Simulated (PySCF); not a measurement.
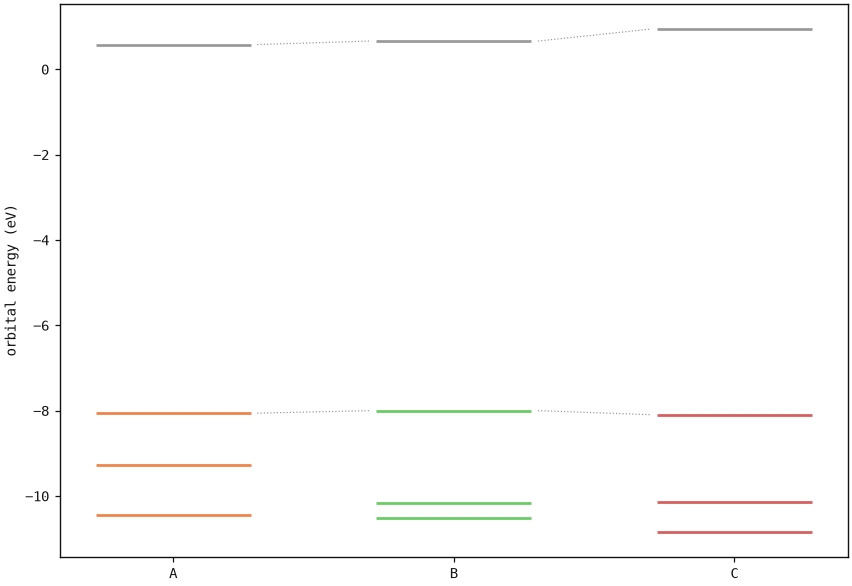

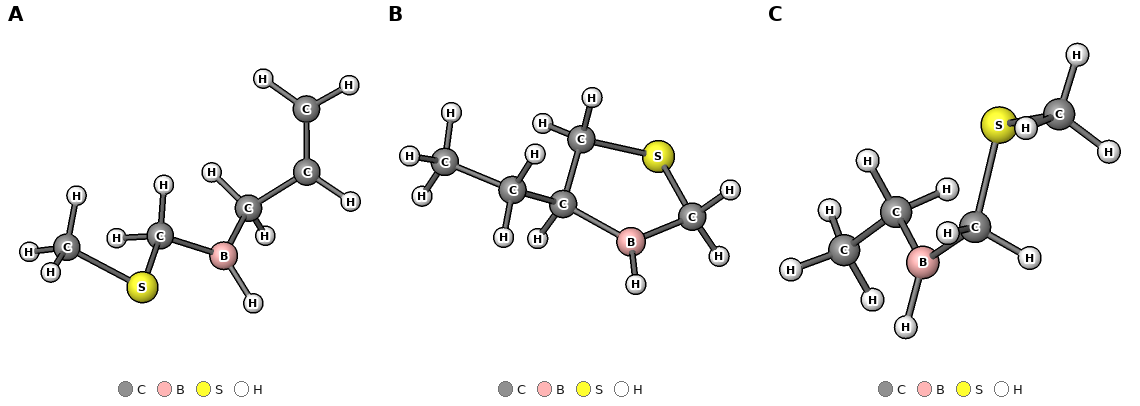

Related molecules: A is C₅H₁₁BS, SMILES C=CCBCSC; B is C₅H₁₁BS, SMILES CC[C@@H]1BCSC1; C is C₄H₁₁BS, SMILES CCBCSC. Frontier orbital energies, ωB97X-D/def2-SVPD with PySCF, at a GFN2-xTB geometry (no frequency check); drawn are at most three filled levels and, in grey, the LUMO with any level within 0.03 eV of it; dotted lines join the HOMOs and the LUMOs.

### What does the change do to the frontier levels?

From A to B the HOMO rises by 0.06 eV and the LUMO rises by 0.08 eV, so the separation goes from 8.64 to 8.66 eV. From A to C the HOMO hardly moves and the LUMO rises by 0.36 eV, so the separation goes from 8.64 to 9.04 eV.

Limits of at least one run: empty levels above zero depend strongly on the basis; one conformer of a flexible molecule; the tight-binding geometry is rougher than a DFT one and adds to the error.

Cost: 3 timed runs behind this (TDDFT wB97X-D/def2-SVPD; inputs of 17 to 18 atoms) took 71 s to 1.7 min of wall time each, on one thread of Arm Neoverse N1. The hosts were shared with other jobs.
